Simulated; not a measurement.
## Geometry relaxation of ZrCl$_{4}$ (charge +1)

The run: geometry relaxation of ZrCl$_{4}$, charge +1, multiplicity 2. Method and program: B3LYP/def2-SVP, UKS, core potentials def2-SVP.

The geometry comes from this level: PBE0-D4/def2-TZVP. Figures and captions count atoms from 1; the log counts them from 0 in places.

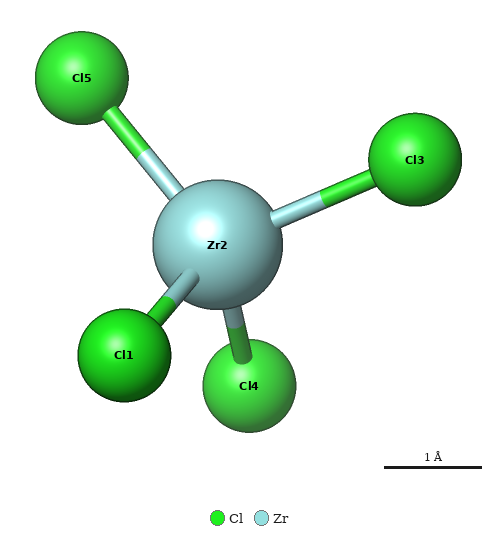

Fig. 1: The structure as given in the input (ball-and-stick view, seen at a tilt; atoms are numbered from 1 in the order of the input). Sticks mark near contacts.

Input file:
```yaml
crystal:
  periodic: [false, false, false]
  atoms:
    - {symbol: Cl, position_ang: [-0.109970, -0.230800, 2.301810]}
    - {symbol: Zr, position_ang: [0.000020, 0.000000, -0.000020]}
    - {symbol: Cl, position_ang: [1.545400, -1.499220, -0.853260]}
    - {symbol: Cl, position_ang: [-2.081750, -0.430080, -0.919260]}
    - {symbol: Cl, position_ang: [0.646280, 2.160110, -0.529270]}
basis:
  gaussian:
    orbitals: def2-SVP
relax: {}
magnetization:
  spin_polarized: true
  initial_magnetization: 1
hamiltonian:
  xc: {name: B3LYP}
total_charge: 1
```

Machine: 1 thread of AMD EPYC (Zen 5), 32 GiB of memory available, shared host.

Launch command:
```bash
dft run input.yaml --threads 1 --pin off --max-ram 3480MiB --events-out events.jsonl --progress --plain --runs-dir runs
```

The program's output:
```
The last accepted step is kept in runs//last_step.txt (removed where the run ends without a failure and the disk answers)
Functional definition: B3LYP
  name "B3LYP"
  parameter a0 = 0.2
  parameter ax = 0.72
  parameter ac = 0.81
  exchange = (1 - a0 - ax)*slater_x + ax*b88_x + a0*exact_x
  correlation = (1 - ac)*vwn_rpa_c + ac*lyp_c
1031 factors; integrals over basis functions are off by at most 1.6e-4 eV
mean field evaluation 1: about -51353.0837 eV, gradient 1.8e1 eV
mean field evaluation 2: about -51344.6387 eV, gradient 4.0e1 eV
mean field evaluation 4: about -51354.6748 eV, gradient 3.6e0 eV
mean field evaluation 8: about -51354.7638 eV, gradient 5.0e-1 eV
mean field evaluation 16: about -51354.7838 eV, gradient 1.3e-1 eV
mean field evaluation 32: about -51354.7866 eV, gradient 2.0e-3 eV
mean field evaluation 64: about -51354.7394 eV, gradient 3.0e-1 eV
mean field evaluation 96: about -51354.7633 eV, gradient 3.6e-1 eV
mean field evaluation 128: about -51354.7865 eV, gradient 4.5e-2 eV
mean field evaluation 160: about -51354.4741 eV, gradient 2.2e0 eV
mean field evaluation 192: about -51354.6711 eV, gradient 1.2e0 eV
mean field -51354.78664889 eV, -1887.2535998221 hartree, gradient 2.2e-6 eV, S^2 0.758892; 20 other end points of the search recorded, 0 dependent functions left out
the calculation of the forces begins
reference -51354.78698511 eV, -1887.2536121780 hartree; 40, 39 occupied and 63, 64 virtual orbitals, 1031 factors
relax step   1: F+E_penalty+E_count = -51354.78664889 eV  Δ(F+E_penalty+E_count) = +0.000e0 eV  max|allowed force component| = 6.299e-1 eV/Å  Δτ_max = 0.0000 Å  (755 SCF iters, accepted)
these checks for a lower state are left out or cut short: starts, cluster_reference, orbital_swaps, neighbouring_geometries, increment
1031 factors; integrals over basis functions are off by at most 1.2e-4 eV
mean field -51354.83286019 eV, -1887.2552980559 hartree, gradient 4.5e-6 eV, S^2 0.759856; 0 other end points of the search recorded, 0 dependent functions left out
the calculation of the forces begins
reference -51354.83319794 eV, -1887.2553104679 hartree; 40, 39 occupied and 63, 64 virtual orbitals, 1031 factors
relax step   2: F+E_penalty+E_count = -51354.83286019 eV  Δ(F+E_penalty+E_count) = -4.621e-2 eV  max|allowed force component| = 2.520e-1 eV/Å  Δτ_max = 0.0791 Å  (45 SCF iters, accepted)
these checks for a lower state are left out or cut short: starts, cluster_reference, orbital_swaps, neighbouring_geometries, increment
1031 factors; integrals over basis functions are off by at most 1.3e-4 eV
mean field evaluation 224: about -51354.8421 eV, gradient 2.4e-5 eV
mean field -51354.84210212 eV, -1887.2556376906 hartree, gradient 2.2e-6 eV, S^2 0.759446; 0 other end points of the search recorded, 0 dependent functions left out
the calculation of the forces begins
reference -51354.84243924 eV, -1887.2556500795 hartree; 40, 39 occupied and 63, 64 virtual orbitals, 1031 factors
relax step   3: F+E_penalty+E_count = -51354.84210212 eV  Δ(F+E_penalty+E_count) = -9.242e-3 eV  max|allowed force component| = 5.407e-3 eV/Å  Δτ_max = 0.0266 Å  (43 SCF iters, accepted)
these checks for a lower state are left out or cut short: starts, cluster_reference, orbital_swaps, neighbouring_geometries, increment
1031 factors; integrals over basis functions are off by at most 1.3e-4 eV
mean field -51354.84218239 eV, -1887.2556406407 hartree, gradient 8.2e-6 eV, S^2 0.759425; 0 other end points of the search recorded, 0 dependent functions left out
the calculation of the forces begins
reference -51354.84251946 eV, -1887.2556530277 hartree; 40, 39 occupied and 63, 64 virtual orbitals, 1031 factors
relax step   4: F+E_penalty+E_count = -51354.84218239 eV  Δ(F+E_penalty+E_count) = -8.028e-5 eV  max|allowed force component| = 5.800e-4 eV/Å  Δτ_max = 0.0066 Å  (35 SCF iters, accepted)
1031 factors; integrals over basis functions are off by at most 1.3e-4 eV
mean field evaluation 256: about -51354.8422 eV, gradient 1.0e-3 eV
mean field evaluation 288: about -51354.8006 eV, gradient 2.2e0 eV
mean field evaluation 320: about -51354.8077 eV, gradient 6.8e-3 eV
mean field evaluation 352: about -51354.8274 eV, gradient 1.3e0 eV
```

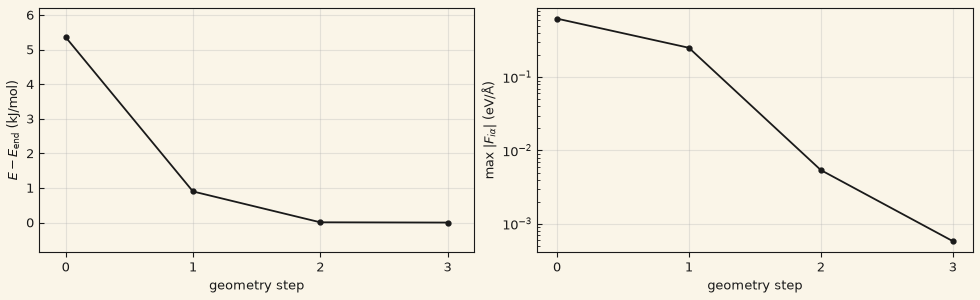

Fig. 2: Progress of the relaxation, step by step (the first geometry is step 0 here and step 1 in the log).

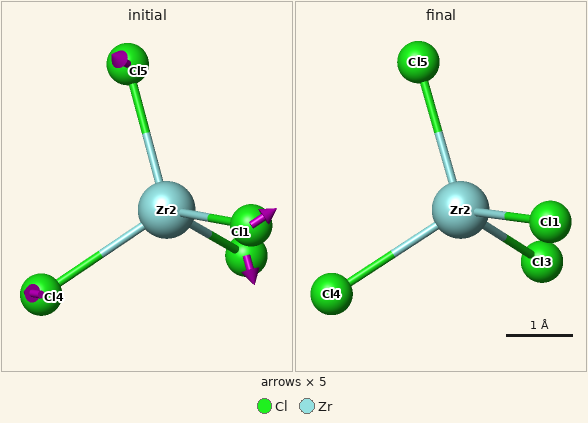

Fig. 3: Before (left) and after (right) the relaxation, at one scale (ball-and-stick view, seen at a tilt). The pink arrows give the displacements, magnified 5 times. The largest moves after the best rigid fit, 0.095 Å, are those of Cl1, Cl3, Cl4 and Cl5. Zr stays in place. Distances before and after: Cl1–Zr2 2.316 → 2.351 Å. Among the angles that change: Cl1–Zr2–Cl4 109.5° → 113.8°, Cl1–Zr2–Cl3 109.5° → 107.3°. The energy falls by 5.36 kJ/mol in 3 geometry steps. The largest force component goes from 0.63 to 0.00058 eV/Å. (Atoms are counted from 1 in the order of the input.)

```
mean field -51354.84218239 eV, -1887.2556406407 hartree, gradient 8.2e-6 eV, S^2 0.759425; 14 other end points of the search recorded, 0 dependent functions left out
the calculation of the forces begins
reference -51354.84251946 eV, -1887.2556530277 hartree; 40, 39 occupied and 63, 64 virtual orbitals, 1031 factors
Total energy: -51354.84251946 eV, -1887.2556530277 hartree
Atom 0 at    -0.025152    -0.213424     2.340867 Å, force     0.000556     0.000121     0.000174 eV/Å
Atom 1 at    -0.000006    -0.000002    -0.000010 Å, force     0.000012    -0.000010    -0.000016 eV/Å
Atom 2 at     1.520092    -1.588256    -0.832255 Å, force    -0.000236    -0.000503     0.000177 eV/Å
Atom 3 at    -2.078696    -0.420974    -1.013753 Å, force     0.000095     0.000074    -0.000580 eV/Å
Atom 4 at     0.583743     2.222666    -0.494849 Å, force    -0.000428     0.000318     0.000244 eV/Å
Dipole moment:     0.000010     0.000004     0.000010 e Å
```

Trajectory as extended XYZ (Å, eV, eV/Å), 4 frames, from step=1 to step=4:
```
5
Properties=species:S:1:pos:R:3:forces:R:3 step=1 energy=-51354.78665
Cl   -0.1100   -0.2308    2.3018    0.0438  -0.0450   0.6299
Zr    0.0000    0.0000    0.0000    0.0002   0.0000  -0.0001
Cl    1.5454   -1.4992   -0.8533    0.3789  -0.4644  -0.2032
Cl   -2.0817   -0.4301   -0.9193   -0.5370  -0.1037  -0.3188
Cl    0.6463    2.1601   -0.5293    0.1142   0.6131  -0.1078
5
Properties=species:S:1:pos:R:3:forces:R:3 step=2 energy=-51354.83286
Cl   -0.0527   -0.2215    2.3556    0.0253   0.0285  -0.2520
Zr    0.0000    0.0000    0.0000    0.0000   0.0000   0.0000
Cl    1.5459   -1.5782   -0.8487   -0.1771   0.1545   0.0989
Cl   -2.1039   -0.4288   -0.9952    0.2338   0.0496   0.0886
Cl    0.6106    2.2285   -0.5117   -0.0820  -0.2326   0.0646
5
Properties=species:S:1:pos:R:3:forces:R:3 step=3 energy=-51354.84210
Cl   -0.0315   -0.2150    2.3409    0.0053   0.0016  -0.0035
Zr    0.0000    0.0000    0.0000    0.0000   0.0000   0.0000
Cl    1.5239   -1.5836   -0.8349   -0.0054  -0.0015   0.0034
Cl   -2.0815   -0.4222   -1.0080    0.0054   0.0016  -0.0033
Cl    0.5892    2.2208   -0.4980   -0.0053  -0.0017   0.0034
5
Properties=species:S:1:pos:R:3:forces:R:3 step=4 energy=-51354.84218
Cl   -0.0252   -0.2134    2.3409    0.0006   0.0001   0.0002
Zr    0.0000    0.0000    0.0000    0.0000   0.0000   0.0000
Cl    1.5201   -1.5883   -0.8323   -0.0002  -0.0005   0.0002
Cl   -2.0787   -0.4210   -1.0138    0.0001   0.0001  -0.0006
Cl    0.5837    2.2227   -0.4948   -0.0004   0.0003   0.0002
```

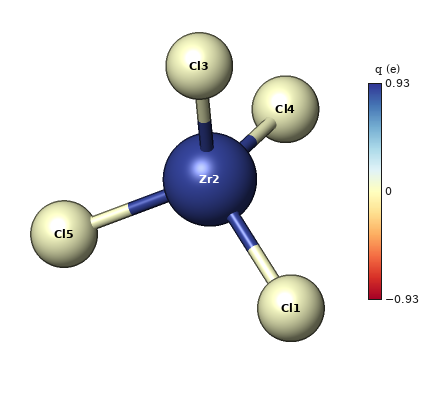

Fig. 4: Mulliken charges, as the colour of each atom (ball-and-stick view, seen at a tilt; atoms are numbered from 1 in the order of the input). By element: Cl +0.03 and Zr +0.88 e.

Summary:

```csv
quantity,value
outcome,converged
total energy,−1887.255653 hartree
basis functions,103
largest force,0.001 eV/Å
⟨S²⟩,0.759
SCF solution under orbital rotations,stable
wall time,97 s
peak memory,0.55 GiB
```
